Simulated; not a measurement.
# Hf3Ge: which structure is lowest

Aim: relax 2 candidate structures of Hf3Ge by the same steps and rank them by energy.

Program: an electronic-structure code. Level of theory: DFT PBE, scalar-relativistic, plane waves, PAW. These are calculated values, not measurements.

### 1 Starting point

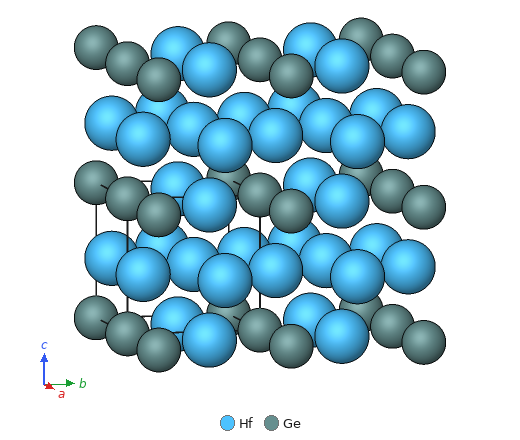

The starting structure, seen slightly off an axis (hafnium blue, germanium teal). 2×2×2 cells are drawn. Atoms on the faces are drawn again on the opposite ones.

As a file:

```xyz
4
Lattice="4.3179 0.0000 0.0000 0.0000 4.3179 0.0000 0.0000 0.0000 4.3179" Properties=species:S:1:pos:R:3 pbc="T T T"
Hf    0.0000    2.1589    2.1589
Hf    2.1589    0.0000    2.1589
Hf    2.1589    2.1589    0.0000
Ge    0.0000    0.0000    0.0000
```

This is candidate A: Cu3Au (L1_2) type (Pm-3m, No. 221).

### 2 Quick check of gap, pressure and forces (candidate A)

input.yaml reads:

```yaml
crystal:
  lattice:
    - [4.3178506733, 0.0, 0.0]
    - [0.0, 4.3178506733, 0.0]
    - [0.0, 0.0, 4.3178506733]
  atoms:
    - { symbol: Hf, position: [0.0, 0.5, 0.5] }
    - { symbol: Hf, position: [0.5, 0.0, 0.5] }
    - { symbol: Hf, position: [0.5, 0.5, 0.0] }
    - { symbol: Ge, position: [0.0, 0.0, 0.0] }
basis:
  ecutwfc: 420
kpoints:
  mp_grid: { grid: [4, 4, 4] }
hamiltonian:
  xc: pbe
scf:
  occupations: { method: gaussian, width: 0.1 }
  lower_state_search: "off"
output:
  forces: true
  stress: true
  eigenvalues: true
```

On the command line:

```bash
dft run input.yaml --threads 1 --pin off --max-ram 2560MiB --backend cpu --events-out ev --progress --plain --runs-dir out
```

The program printed (excerpt; [...] marks lines left out):

```text
[...]
SCF converged after 6 iterations
Free energy (F): -51460.179258 eV
[...]
E sigma→0 (E₀):  -51460.173628 eV
Entropy (-TS):   -0.011261 eV (-2.815 meV/atom)
Fermi energy:    19.168690 eV
[...]
--- Forces (eV/Å), atoms counted from 1 ---
  atom   1  Hf     0.00000000     0.00000000     0.00000000
  atom   2  Hf    -0.00000000    -0.00000000    -0.00000000
  atom   3  Hf    -0.00000000     0.00000000     0.00000000
  atom   4  Ge    -0.00000000    -0.00000000     0.00000000
[...]
--- Stress (GPa, compression-positive) ---
       -0.888015       0.000000       0.000000
        0.000000      -0.888015       0.000000
        0.000000       0.000000      -0.888015
  P = ⅓ Tr σ = -0.8880 GPa (-8.880 kbar)
--- Band table (eV; the first three rows and the last of 10) ---
[...]
```

It took 3.7 s on 1 thread of Intel Xeon Platinum 8488C (Sapphire Rapids), shared host; peak memory 0.4 GiB.

From the probe: pressure -0.9 GPa, largest force 0.00 eV/Å, gap on this mesh none (metal). By this gap the next run takes a mesh of 12×12×12.

### 3 The relaxation (candidate A)

Changes to input.yaml since step 2:

```diff
@@ -13,3 +13,3 @@
 kpoints:
-  mp_grid: { grid: [4, 4, 4] }
+  mp_grid: { grid: [12, 12, 12] }
 hamiltonian:
@@ -18,3 +18,2 @@
   occupations: { method: gaussian, width: 0.1 }
-  lower_state_search: "off"
 output:
@@ -23 +22,6 @@
   eigenvalues: true
+relax:
+  adjacent_minimum: "off"
+  f_tol: 0.01
+  max_steps: 80
+  cell: { stress_tol: 0.05 }
```

On the command line:

```bash
dft run input.yaml --threads 1 --pin off --max-ram 2560MiB --backend cpu --events-out ev --progress --plain --runs-dir out
```

The program printed:

```text
Warning: RAYON_NUM_THREADS=1 ignored (pool sized by the plan → 1); use --threads N
Engine: dft, x86_64-unknown-linux-gnu
Pseudopotentials: kind: paw
Pseudopotential: Hf, paw, valence charge 26, recommended cutoff 420 eV (normal), Hf.paw
Pseudopotential: Ge, paw, valence charge 14, recommended cutoff 420 eV (normal), Ge.paw
Functional definition: PBE
  parameter kappa = 0.804
  parameter beta = 0.06672455060314922
  exchange = pbe_x(kappa = kappa, mu = beta*pi^2/3)
  correlation = pbe_c(beta = beta)
Crystal: 4 atoms, lattice volume = 80.501 Å³
Basis set: ecut = 420 eV, 1575 PW (Γ), exchange–correlation on 60×60×60 points (8 copies of the dense FFT grid, shifted against one another)
Bands: 56, of which v1, the nominal top of the filled ones, is band 46 counted from 1 (45 counted from 0)
Symmetry: 48 space group operations
Space group: Pm-3m (ITA 221), of the structure as read, at distance tolerance 4.3e-5 Å
k-points: 84 of 1728
Non-local potential: Hf, projectors of the file, l = 0: 3, l = 1: 2, l = 2: 2, l = 3: 3
Non-local potential: Ge, projectors of the file, l = 0: 2, l = 1: 2, l = 2: 3, l = 3: 1
PAW form: soft (Blöchl's): semilocal exchange-correlation on the pseudo side does not see the compensation charge
PAW one-centre angular grid: Hf, 590 points (default); XC on 64 Gauss nodes
PAW one-centre angular grid: Ge, 590 points (default); XC on 64 Gauss nodes
Initial density: superposition of atomic densities (neutral atoms: chi_scale 0, normalization atom), corrected by the library's trained network
Initial wavefunctions: pseudopotential atomic-orbital guess
Functional: x = pbe(κ = 0.804, μ = 0.2195149727645171), c = pbe(β = 0.06672455060314922)
SCF iter   1: F=—  HF=-51460.106677 eV  |F-HF|=—  |Δ(HF+E_count)|=         —  Δρ=4.22e-3  dr2=1.19e-2  ethr=1.77e-3  ⟨swp⟩=5.4  Hψ=14106  notcnv=0  defer=20
preconditioner: auto → Kerker (q_TF=auto, 2.790 Å⁻¹)  [metal: Δε(μ)=0.032 eV  Ē_g=18.334 eV  σ=0.100 eV  W_gap=0.17  n_scr=26 (ndim 8)  ℏωp=38.4 eV  f_vac=0.000  D(μ)=2.61/eV (n_scr^D=18)]
SCF iter   2: F=—  HF=-51460.105056 eV  |F-HF|=—  |Δ(HF+E_count)|=   1.62e-3  Δρ=2.56e-3  dr2=4.97e-3  ethr=1.29e-5  ⟨swp⟩=2.0  Hψ=6096  notcnv=0  defer=22
SCF iter   3: F=—  HF=-51460.103841 eV  |F-HF|=—  |Δ(HF+E_count)|=   1.22e-3  Δρ=3.22e-4  dr2=8.00e-5  ethr=5.40e-6  ⟨swp⟩=2.0  Hψ=6172  notcnv=0  defer=22
SCF iter   4: F=—  HF=-51460.103803 eV  |F-HF|=—  |Δ(HF+E_count)|=   3.80e-5  Δρ=2.36e-4  dr2=3.17e-5  ethr=8.70e-8  ⟨swp⟩=2.0  Hψ=8382  notcnv=0  defer=22
SCF iter   5: F=—  HF=-51460.103986 eV  |F-HF|=—  |Δ(HF+E_count)|=   1.83e-4  Δρ=8.90e-5  dr2=5.36e-6  ethr=3.44e-8  ⟨swp⟩=2.0  Hψ=8309  notcnv=0  defer=22
SCF iter   6: F=—  HF=-51460.103985 eV  |F-HF|=—  |Δ(HF+E_count)|=   1.18e-6  Δρ=3.01e-5  dr2=8.15e-7  ethr=5.82e-9  ⟨swp⟩=2.0  Hψ=7339  notcnv=0  defer=22
SCF iter   7: F=—  HF=-51460.103985 eV  |F-HF|=—  |Δ(HF+E_count)|=   2.12e-7  Δρ=1.24e-5  dr2=1.47e-7  ethr=8.86e-10  ⟨swp⟩=2.0  Hψ=8367  notcnv=0  defer=22
SCF iter   8: F=-51460.103985 eV  HF=-51460.103985 eV  |F-HF|=2.87e-9  |Δ(HF+E_count)|=   2.66e-8  Δρ=2.24e-6  dr2=4.84e-9  ethr=1.09e-10  ⟨swp⟩=7.9  Hψ=18922  notcnv=0
SCF 1 converged in 8 iterations: F = -51460.103985 eV  dr2 = 4.84e-9
relax step   1: F+E_penalty+E_count = -51460.10398454 eV  Δ(F+E_penalty+E_count) = +0.000e0 eV  max|allowed force component| = 5.233e-29 eV/Å  Δτ_max = 0.0000 Å  P = -0.620 GPa  Ω = 80.501 Å³  (8 SCF iters, dr2 threshold 1.00e-7 eV, accepted)
Crystal: 4 atoms, lattice volume = 79.347 Å³
Basis set: ecut = 420 eV, 1551 PW (Γ), exchange–correlation on 60×60×60 points (8 copies of the dense FFT grid, shifted against one another)
Initial density: handed on by an earlier stage of this run
Initial wavefunctions: those handed on with the density
iter 1 solved again at ethr=2.04e-6 eV; its pass at ethr=3.10e-3 eV (dr2=1.87e-3 eV) is discarded
SCF iter   1: F=—  HF=-51460.103124 eV  |F-HF|=—  |Δ(HF+E_count)|=         —  Δρ=8.73e-4  dr2=1.73e-3  ethr=2.04e-6  ⟨swp⟩=2.0  Hψ=20253  notcnv=0
preconditioner: auto → Kerker (q_TF=auto, 2.796 Å⁻¹)  [metal: Δε(μ)=0.042 eV  Ē_g=18.336 eV  σ=0.100 eV  W_gap=0.23  n_scr=26 (ndim 8)  ℏωp=38.7 eV  f_vac=0.000  D(μ)=2.63/eV (n_scr^D=18)]
SCF iter   2: F=—  HF=-51460.102819 eV  |F-HF|=—  |Δ(HF+E_count)|=   3.05e-4  Δρ=5.28e-4  dr2=7.14e-4  ethr=1.88e-6  ⟨swp⟩=1.9  Hψ=4831  notcnv=0
SCF iter   3: F=—  HF=-51460.102638 eV  |F-HF|=—  |Δ(HF+E_count)|=   1.81e-4  Δρ=2.18e-4  dr2=6.49e-5  ethr=7.76e-7  ⟨swp⟩=2.0  Hψ=7554  notcnv=0
SCF iter   4: F=—  HF=-51460.102794 eV  |F-HF|=—  |Δ(HF+E_count)|=   1.55e-4  Δρ=7.13e-5  dr2=3.74e-6  ethr=7.06e-8  ⟨swp⟩=2.0  Hψ=7564  notcnv=0
SCF iter   5: F=—  HF=-51460.102794 eV  |F-HF|=—  |Δ(HF+E_count)|=   1.27e-7  Δρ=3.24e-5  dr2=1.10e-6  ethr=4.07e-9  ⟨swp⟩=2.0  Hψ=8576  notcnv=0
SCF iter   6: F=-51460.102793 eV  HF=-51460.102793 eV  |F-HF|=2.31e-7  |Δ(HF+E_count)|=   2.02e-7  Δρ=1.34e-5  dr2=1.84e-7  ethr=4.35e-10  ⟨swp⟩=5.3  Hψ=18812  notcnv=0
SCF 2 converged in 6 iterations: F = -51460.102793 eV  dr2 = 1.84e-7
relax step   2: F+E_penalty+E_count = -51460.10279320 eV  Δ(F+E_penalty+E_count) = +1.191e-3 eV  max|allowed force component| = 7.428e-30 eV/Å  Δτ_max = 0.0000 Å  P = +1.059 GPa  Ω = 79.347 Å³  energy of the carried Pulay correction = +3.153e-4 eV  (6 SCF iters, dr2 threshold 4.00e-7 eV, rejected (line search))
Crystal: 4 atoms, lattice volume = 80.071 Å³
iter 1 solved again at ethr=8.43e-7 eV; its pass at ethr=3.10e-3 eV (dr2=7.75e-4 eV) is discarded
SCF iter   1: F=—  HF=-51460.104964 eV  |F-HF|=—  |Δ(HF+E_count)|=         —  Δρ=5.51e-4  dr2=7.03e-4  ethr=8.43e-7  ⟨swp⟩=2.0  Hψ=19676  notcnv=0
preconditioner: auto → Kerker (q_TF=auto, 2.792 Å⁻¹)  [metal: Δε(μ)=0.027 eV  Ē_g=18.340 eV  σ=0.100 eV  W_gap=0.15  n_scr=26 (ndim 8)  ℏωp=38.5 eV  f_vac=0.000  D(μ)=2.66/eV (n_scr^D=18)]
SCF iter   2: F=—  HF=-51460.104839 eV  |F-HF|=—  |Δ(HF+E_count)|=   1.25e-4  Δρ=3.34e-4  dr2=2.91e-4  ethr=7.64e-7  ⟨swp⟩=1.8  Hψ=4828  notcnv=0
SCF iter   3: F=—  HF=-51460.104770 eV  |F-HF|=—  |Δ(HF+E_count)|=   6.92e-5  Δρ=1.32e-4  dr2=2.42e-5  ethr=3.16e-7  ⟨swp⟩=2.0  Hψ=7553  notcnv=0
SCF iter   4: F=—  HF=-51460.104953 eV  |F-HF|=—  |Δ(HF+E_count)|=   1.83e-4  Δρ=4.41e-5  dr2=1.40e-6  ethr=2.63e-8  ⟨swp⟩=2.0  Hψ=7567  notcnv=0
SCF iter   5: F=—  HF=-51460.104950 eV  |F-HF|=—  |Δ(HF+E_count)|=   2.92e-6  Δρ=2.03e-5  dr2=4.23e-7  ethr=1.52e-9  ⟨swp⟩=2.0  Hψ=8577  notcnv=0
SCF iter   6: F=—  HF=-51460.104950 eV  |F-HF|=—  |Δ(HF+E_count)|=   1.23e-7  Δρ=8.61e-6  dr2=7.44e-8  ethr=4.60e-10  ⟨swp⟩=2.0  Hψ=7535  notcnv=0
SCF iter   7: F=—  HF=-51460.104949 eV  |F-HF|=—  |Δ(HF+E_count)|=   4.11e-8  Δρ=2.06e-6  dr2=5.78e-9  ethr=8.09e-11  ⟨swp⟩=2.0  Hψ=7097  notcnv=0
SCF iter   8: F=—  HF=-51460.104949 eV  |F-HF|=—  |Δ(HF+E_count)|=   1.41e-9  Δρ=6.43e-7  dr2=4.59e-10  ethr=6.28e-12  ⟨swp⟩=2.0  Hψ=8560  notcnv=0
SCF iter   9: F=-51460.104949 eV  HF=-51460.104949 eV  |F-HF|=1.46e-11  |Δ(HF+E_count)|=  3.13e-10  Δρ=1.16e-7  dr2=9.70e-12  ethr=1.00e-12  ⟨swp⟩=3.7  Hψ=21287  notcnv=0
SCF 3 converged in 9 iterations: F = -51460.104949 eV  dr2 = 9.70e-12
relax step   3: F+E_penalty+E_count = -51460.10494948 eV  Δ(F+E_penalty+E_count) = -9.649e-4 eV  max|allowed force component| = 6.771e-30 eV/Å  Δτ_max = 0.0000 Å  P = -0.008 GPa  Ω = 80.071 Å³  energy of the carried Pulay correction = +1.170e-4 eV  (9 SCF iters, accepted)
Initial wavefunctions: pseudopotential atomic-orbital guess (no wavefunctions were taken with the density)
iter 1 solved again at ethr=6.17e-9 eV; its pass at ethr=3.10e-3 eV (dr2=5.68e-6 eV) is discarded
SCF iter   1: F=—  HF=-51460.104648 eV  |F-HF|=—  |Δ(HF+E_count)|=         —  Δρ=5.99e-6  dr2=4.28e-9  ethr=6.17e-9  ⟨swp⟩=3.8  Hψ=28898  notcnv=0
preconditioner: auto → Kerker (q_TF=auto, 2.792 Å⁻¹)  [metal: Δε(μ)=0.037 eV  Ē_g=18.332 eV  σ=0.100 eV  W_gap=0.21  n_scr=26 (ndim 8)  ℏωp=38.5 eV  f_vac=0.000  D(μ)=2.66/eV (n_scr^D=18)]
SCF iter   2: F=—  HF=-51460.104841 eV  |F-HF|=—  |Δ(HF+E_count)|=   1.93e-4  Δρ=4.26e-6  dr2=6.54e-9  ethr=4.65e-12  ⟨swp⟩=3.3  Hψ=12160  notcnv=0
SCF iter   3: F=—  HF=-51460.104841 eV  |F-HF|=—  |Δ(HF+E_count)|=  7.71e-10  Δρ=2.47e-6  dr2=1.74e-9  ethr=4.65e-12  ⟨swp⟩=2.0  Hψ=8313  notcnv=0
SCF iter   4: F=—  HF=-51460.104841 eV  |F-HF|=—  |Δ(HF+E_count)|=  7.06e-10  Δρ=3.51e-7  dr2=4.71e-11  ethr=1.90e-12  ⟨swp⟩=2.9  Hψ=8551  notcnv=0
SCF iter   5: F=-51460.104841 eV  HF=-51460.104841 eV  |F-HF|=0.00e0  |Δ(HF+E_count)|=  2.18e-11  Δρ=1.15e-7  dr2=5.66e-12  ethr=1.00e-12  ⟨swp⟩=5.1  Hψ=17899  notcnv=0
SCF 4 converged in 5 iterations: F = -51460.104841 eV  dr2 = 5.66e-12
relax step   4: F+E_penalty+E_count = -51460.10484094 eV  Δ(F+E_penalty+E_count) = +1.085e-4 eV  max|allowed force component| = 7.560e-30 eV/Å  Δτ_max = 0.0000 Å  P = -0.009 GPa  Ω = 80.071 Å³  stress off target by 8.82e-3 GPa  SCF on the basis re-selected at this cell (its energy is not comparable with the rows above)  (5 SCF iters)
basis re-selected at this cell: Δ(F+E_penalty+E_count) = +1.085e-4 eV, ΔP = -0.000 GPa vs the last step (what re-selecting the basis moved, of the pressure what is left beyond the Pulay correction that the steps carried, after the strain that the cell walked since its last selection, with what the two solves' SCF thresholds leave and, on support functions, any second-order correction that the steps lacked; it is no measure of the basis error at this ecutwfc). This SCF's stress stands 8.82e-3 GPa from its target on what of the cell is left free (relax.cell.stress_tol is 5.00e-2 GPa) and its largest allowed force component is 7.56e-30 eV/Å (relax.f_tol is 1.00e-2 eV/Å): within both
SCF converged after 5 iterations
Free energy (F): -51460.104841 eV
Harris-Foulkes:  -51460.104841 eV  (|F-HF|=0.00e0)
Internal energy: -51460.091552 eV  (E = F + TS)
E sigma→0 (E₀):  -51460.098196 eV
Entropy (-TS):   -0.013289 eV (-3.322 meV/atom)
Fermi energy:    19.467816 eV
--- Per-component energies (eV) ---
  E_band       = 83.768494
  E_kinetic    = 1389.564226
  E_local      = -17204.889628  (includes V_loc(G=0)·N_el)
  E_nonlocal   = -3313.731383
  E_hartree    = 8064.453021
  E_xc         = -977.945960
  E_vxc        = -866.286710  (∫ρ·V_xc dr)
  E_paw        = -22804.904522  (= ΣΔE_a)
  E_vpaw       = 3950.205456  (= ΣTr[D̂ρ^β])
  E_aug_tail   = 0.000328  (compensation charges beyond the density's cutoff)
  E_ewald      = -16612.637634
  E_smearing   = -0.013289  (= −TS)
  E_closure    = -0.000000  (closes the sum)
  Σ components = -51460.104841   (vs F -51460.104841, Δ=0.00e0)
--- Forces (eV/Å), atoms counted from 1 ---
  atom   1  Hf    -0.00000000    -0.00000000    -0.00000000
  atom   2  Hf     0.00000000    -0.00000000     0.00000000
  atom   3  Hf     0.00000000    -0.00000000    -0.00000000
  atom   4  Ge    -0.00000000    -0.00000000    -0.00000000
  max |Σ_I F_I| component: 2.87e-29 eV/Å
--- Stress (GPa, compression-positive) ---
       -0.008822      -0.000000       0.000000
       -0.000000      -0.008822      -0.000000
        0.000000      -0.000000      -0.008822
  P = ⅓ Tr σ = -0.0088 GPa (-0.088 kbar)
--- Band table (eV; the first three rows and the last of 84) ---
  k-point 0: bands = ["-42.3669", "-42.2660", "-42.2660", "-11.4082", "-11.4082", "-11.4082", "-11.0078", "-11.0078", "-11.0078", "-10.5953", "-10.5953", "-10.5953", "-4.8718", "-4.8718", "-4.8718", "-4.8682", "-4.8682", "7.6381", "7.6381", "7.6381", "7.6635", "7.6635", "7.6635", "7.6762", "7.7222", "7.7222", "7.7222", "7.7299", "7.7299", "7.7299", "7.7577", "7.7577", "7.7577", "7.7586", "7.7586", "7.7778", "7.7778", "7.7778", "9.0988", "14.7858", "16.8465", "16.8465", "17.7037", "17.7037", "17.7037", "18.6570", "18.6570", "18.6570", "21.5121", "22.2098", "22.2098", "22.2098", "24.7541", "24.7541", "26.1631", "26.7621"]
  k-point 1: bands = ["-42.3654", "-42.2675", "-42.2660", "-11.4009", "-11.4009", "-11.3979", "-11.0104", "-11.0104", "-11.0091", "-10.6096", "-10.6009", "-10.6009", "-4.8717", "-4.8714", "-4.8714", "-4.8680", "-4.8680", "7.6377", "7.6388", "7.6388", "7.6634", "7.6634", "7.6640", "7.6773", "7.7221", "7.7221", "7.7221", "7.7295", "7.7305", "7.7305", "7.7568", "7.7572", "7.7577", "7.7577", "7.7586", "7.7768", "7.7769", "7.7769", "9.1612", "14.8269", "16.6346", "16.9331", "17.6220", "17.6220", "17.7374", "18.7009", "18.7393", "18.7393", "21.7509", "22.1147", "22.3284", "22.3284", "24.5759", "24.7538", "25.9449", "25.9810"]
  k-point 2: bands = ["-42.3609", "-42.2719", "-42.2659", "-11.3799", "-11.3799", "-11.3679", "-11.0182", "-11.0182", "-11.0124", "-10.6506", "-10.6161", "-10.6161", "-4.8717", "-4.8706", "-4.8706", "-4.8674", "-4.8673", "7.6367", "7.6408", "7.6408", "7.6630", "7.6630", "7.6651", "7.6805", "7.7215", "7.7215", "7.7216", "7.7283", "7.7322", "7.7322", "7.7532", "7.7545", "7.7575", "7.7575", "7.7586", "7.7741", "7.7743", "7.7743", "9.3424", "14.8770", "16.1960", "17.1872", "17.4341", "17.4341", "17.8350", "18.8693", "18.9498", "18.9498", "21.8572", "22.1825", "22.6282", "22.6282", "24.0473", "24.7059", "25.1432", "25.1432"]
  k-point 83: bands = ["-42.2991", "-42.2991", "-42.2991", "-11.5399", "-11.4262", "-11.4262", "-11.4262", "-10.7494", "-10.7494", "-10.7494", "-10.5358", "-10.5358", "-4.8725", "-4.8725", "-4.8725", "-4.8635", "-4.8635", "7.6359", "7.6359", "7.6359", "7.6730", "7.6730", "7.6730", "7.6912", "7.6912", "7.6976", "7.6976", "7.6976", "7.6983", "7.7417", "7.7417", "7.7417", "7.7816", "7.7816", "7.7909", "7.7912", "7.7912", "7.7912", "10.5266", "16.2208", "16.2208", "16.2208", "17.0493", "17.0493", "17.0493", "20.4042", "20.4042", "20.4042", "20.5589", "21.8817", "21.8817", "21.8817", "22.4483", "23.1010", "23.1010", "26.2486"]
--- Relaxed structure (3 steps of the walk, 2 accepted, 1 SCFs on fresh bases) ---
  F+E_penalty+E_count = -51460.10484094 eV   max|allowed force component| = 7.560e-30 eV/Å   (the final SCF, on the basis selected at the relaxed cell)
  cell:  # Å, volume = 80.0710 Å³
    - [4.310142865598363, 1.6049416203226965e-35, 1.4444474582904269e-34]
    - [1.6049416203226965e-35, 4.310142865598363, 2.407412430484045e-35]
    - [4.81482486096809e-35, 2.407412430484045e-35, 4.310142865598363]
  atoms:
    - { symbol: Hf, position: [4.944146979846296e-47, 0.5, 0.5] }
    - { symbol: Hf, position: [0.5, 5.789275181177448e-47, 0.5] }
    - { symbol: Hf, position: [0.5, 0.5, 4.861759007657704e-48] }
    - { symbol: Ge, position: [-1.263493452019974e-46, -5.451192485303567e-47, -8.662747747963033e-48] }
```

It took 95 s on 1 thread of Intel Xeon Platinum 8488C (Sapphire Rapids), shared host; peak memory 0.6 GiB.

The steps of the relaxation:

| step | E - E(step 1) (eV/cell) | largest force component (eV/Å) | pressure (GPa) | volume (Å³) |
| --- | --- | --- | --- | --- |
| 1 | 0.0000 | 0.0000 | -0.62 | 80.50 |
| 2 | 0.0012 | 0.0000 | 1.06 | 79.35 |
| 3 | -0.0010 | 0.0000 | -0.01 | 80.07 |
| 4 | -0.0009 | 0.0000 | -0.01 | 80.07 |

Step 1 is the start. Step 4 repeats the geometry before it on a plane-wave basis chosen anew for that cell, so its energy need not be comparable with the rows above. Step 2 was tried and not accepted.

|  | before | after | change |
| --- | --- | --- | --- |
| a (Å) | 4.318 | 4.310 | -0.2 % |
| b (Å) | 4.318 | 4.310 | -0.2 % |
| c (Å) | 4.318 | 4.310 | -0.2 % |
| volume (Å³/atom) | 20.13 | 20.02 | -0.5 % |
| shortest distance (Å) | 3.053 | 3.048 | -0.2 % |
| space group (0.01 Å) | Pm-3m | Pm-3m | same |

The run keeps the 48 symmetry operations of the start, so it could not have lowered the symmetry.

### 4 Candidate B: BiF3 (D0_3) type (Fm-3m, No. 225)

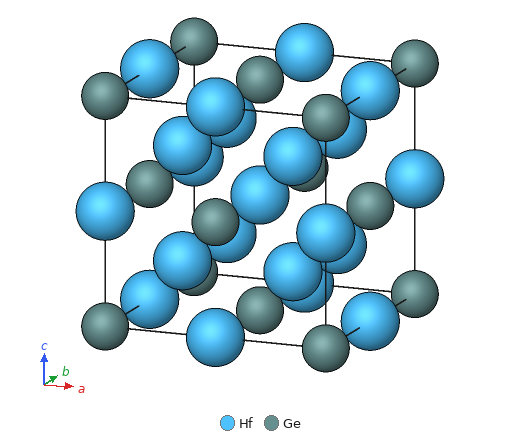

The start of candidate B, seen slightly off an axis (hafnium blue, germanium teal); 1×1×1 cells, with atoms on the faces drawn twice.

```cif
data_structure
_symmetry_space_group_name_H-M 'P 1'
_symmetry_Int_Tables_number 1
_cell_length_a 4.9743
_cell_length_b 4.9743
_cell_length_c 4.9743
_cell_angle_alpha 60.000
_cell_angle_beta 60.000
_cell_angle_gamma 60.000
_cell_volume 87.03
loop_
_atom_site_label
_atom_site_type_symbol
_atom_site_fract_x
_atom_site_fract_y
_atom_site_fract_z
_atom_site_occupancy
Hf1 Hf 0.50000 0.50000 0.50000 1
Hf2 Hf 0.25000 0.25000 0.25000 1
Hf3 Hf 0.75000 0.75000 0.75000 1
Ge1 Ge 0.00000 0.00000 0.00000 1
```

### 5 A first look at the start (candidate B)

input.yaml reads:

```yaml
crystal:
  lattice:
    - [0.0, 3.517392925, 3.517392925]
    - [3.517392925, 0.0, 3.517392925]
    - [3.517392925, 3.517392925, 0.0]
  atoms:
    - { symbol: Hf, position: [0.5, 0.5, 0.5] }
    - { symbol: Hf, position: [0.25, 0.25, 0.25] }
    - { symbol: Hf, position: [0.75, 0.75, 0.75] }
    - { symbol: Ge, position: [0.0, 0.0, 0.0] }
basis:
  ecutwfc: 420
kpoints:
  mp_grid: { grid: [4, 4, 4] }
hamiltonian:
  xc: pbe
scf:
  occupations: { method: gaussian, width: 0.1 }
  lower_state_search: "off"
output:
  forces: true
  stress: true
  eigenvalues: true
```

On the command line:

```bash
dft run input.yaml --threads 1 --pin off --max-ram 2560MiB --backend cpu --events-out ev --progress --plain --runs-dir out
```

The program printed (excerpt; [...] marks lines left out):

```text
Warning: RAYON_NUM_THREADS=1 ignored (pool sized by the plan → 1); use --threads N
[...]
[... 4 set-up lines as earlier in the session ...]
[...]
Crystal: 4 atoms, lattice volume = 87.035 Å³
[...]
--- Forces (eV/Å), atoms counted from 1 ---
  atom   1  Hf     0.00000000    -0.00000000    -0.00000000
  atom   2  Hf     0.00000000    -0.00000000    -0.00000000
  atom   3  Hf     0.00000000    -0.00000000     0.00000000
  atom   4  Ge     0.00000000    -0.00000000    -0.00000000
[...]
--- Stress (GPa, compression-positive) ---
       -7.201254       0.000000       0.000000
       -0.000000      -7.201254      -0.000000
       -0.000000      -0.000000      -7.201254
  P = ⅓ Tr σ = -7.2013 GPa (-72.013 kbar)
--- Band table (eV; the first three rows and the last of 8) ---
[...]
```

Wall time 3.3 s (1 thread of Intel Xeon Platinum 8488C (Sapphire Rapids), shared host); peak memory 0.41 GiB.

Read-out: pressure -7.2 GPa, largest force 0.00 eV/Å, gap on this mesh none (metal). With stress or forces this large, a rough relaxation on a coarse mesh goes ahead of the careful one.

[end of part 1 of 3]
